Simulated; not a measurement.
**CH₈BN₂ (doublet): density, localisation and related maps**

```xyz
12

C    -0.5552    0.2970    0.9869
B    -0.3076    1.6565    0.1334
N    -0.0959    2.9024    0.9013
N    -1.7398    1.9687   -0.6796
H     0.3733   -0.0072    1.4982
H    -0.8575   -0.5593    0.3564
H    -1.3232    0.4204    1.7734
H     0.5155    1.4992   -0.7861
H     0.7761    2.8209    1.4400
H    -2.4964    2.0721    0.0018
H    -1.6458    2.8637   -1.1648
H    -2.0019    1.2487   -1.3548
```

Geometry: r2SCAN-D4/def2-SVP.

Computed with isolated molecule in a Gaussian basis; Kohn-Sham density functional theory, functional PBE0.

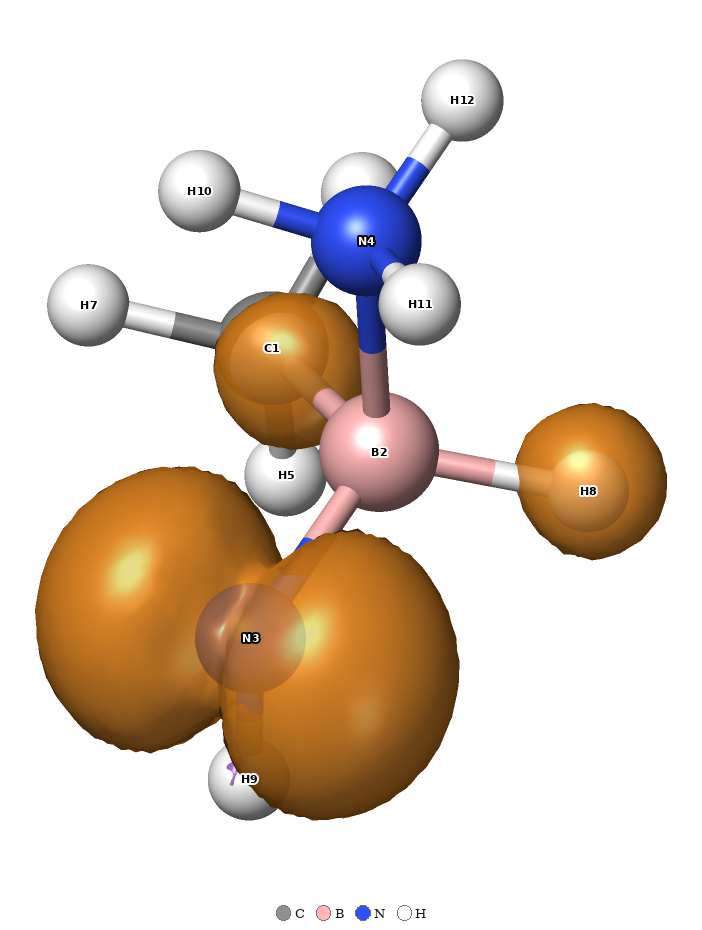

Figure 1. Isosurfaces of the spin density (α minus β) at +0.04 (orange) and −0.04 e/Å³ (purple), seen at an oblique angle.

> Which atoms carry the spin?

The unpaired spin (1 electron) lies mostly on N3 (about 0.8), in electrons by Hirshfeld's partition.

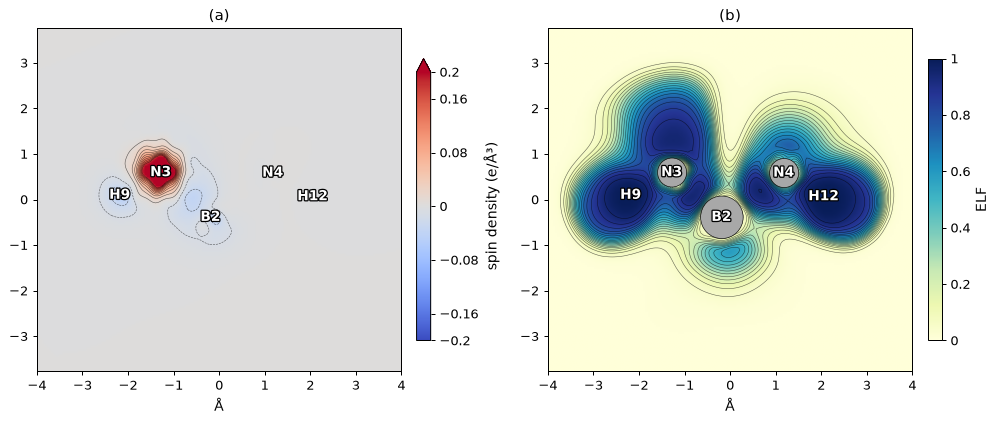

Figure 2. (a) spin density; (b) electron localisation function on the plane of atoms B2, N4 and H12. Grey discs cover the atomic cores in the ELF map.

> What does the map show?

The section cuts through B, N and H sites.
B–N (1.48 Å): the ELF peaks at about 0.95 between the atoms; a shared but strongly polarised pair.
N–H (1.02 Å): the ELF climbs to about 1 towards the hydrogen, as it does in any bond to H; an ordinary covalent bond to hydrogen.
B–N (1.68 Å): the ELF peaks at about 0.95 between the atoms; a polar covalent bond.
The ELF also peaks beside N3, away from the bonds: non-bonding electrons, paired or unpaired.

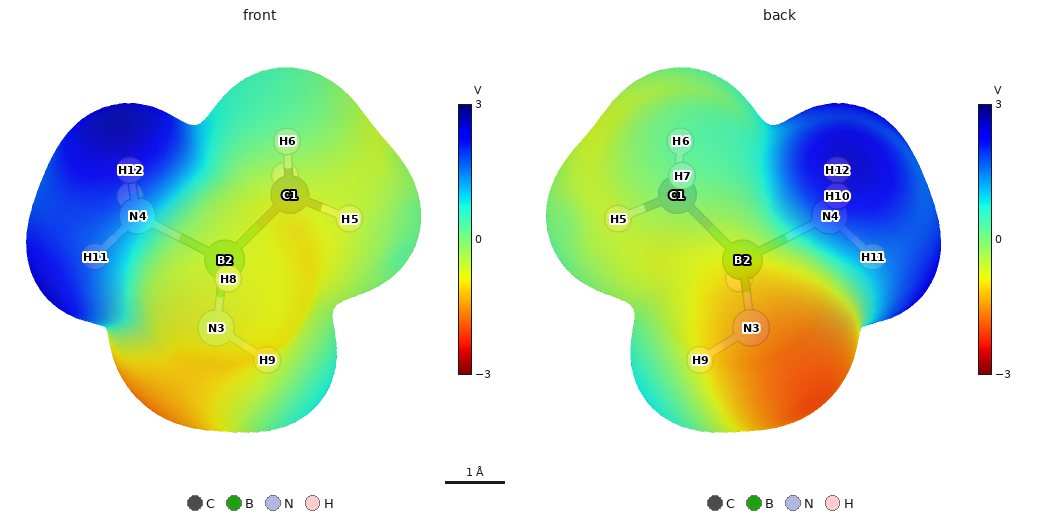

Figure 3. The electrostatic potential painted on the density surface at 0.002 e/bohr³, seen from the front and from behind; red is negative and blue positive.

> Describe the electrostatic potential map.

The most negative region (about −2.1 V) lies over N3, the most positive (about +2.7 V) over H12. N3 is a likely acceptor of a hydrogen bond.

> What dipole moment does the calculation give?

Its dipole moment is 3.99 D.

Time and hardware: the run behind this (12 atoms in its input) needed 9.9 s of wall time on 2 threads of Arm Neoverse V1. The command was `dft run input.yaml --threads 2 --pin off --max-ram 4350MiB --events-out events.jsonl --progress --plain --runs-dir runs`. The host was shared, so the time is rough. The program was a development build.
